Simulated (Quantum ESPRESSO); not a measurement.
# The band structure of P

A single layer of P with a hexagonal cell, 1.2 Å from its lowest to its highest nuclei, a = 3.283 Å in the plane. These bands were calculated in Quantum ESPRESSO with the PBE functional (a plane-wave cutoff of 490 eV). Dots are the computed points. Zero is the top of the valence band.

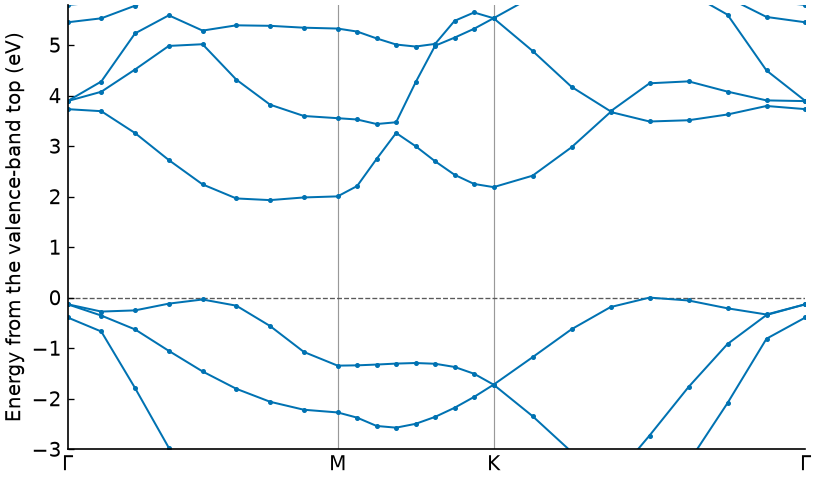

Along this path the valence-band top lies between Γ and K (about 50 % of the way from Γ) and the conduction-band bottom between M and Γ (about 25 % of the way from M). The gap between them is 1.93 eV and indirect; the smallest vertical gap is 2.12 eV, between M and Γ (about 38 % of the way from M). Gaps from PBE tend to fall short of measured ones, often by a third or more.

```
point  highest filled (eV)  lowest empty (eV)  difference (eV)
    Γ                −0.13               3.73             3.86
    M                −1.35               2.00             3.35
    K                −1.72               2.19             3.91
```

Measured cost of this study's runs, whether or not they are used above (Quantum ESPRESSO's pw.x, PBE, P, 2 atoms, cutoff 36 Ry), all on 4 MPI ranks of Arm Neoverse V1, shared host:

| run | k-mesh | wall time |
| --- | --- | --- |
| SCF | 12×12×1 | 3.7 s |
| bands at fixed density | – | 2.5 s |

Each time is that of one step. Some steps read the files of earlier runs, which need not all be listed here.

[This study's Quantum ESPRESSO runs used version 7.5.]
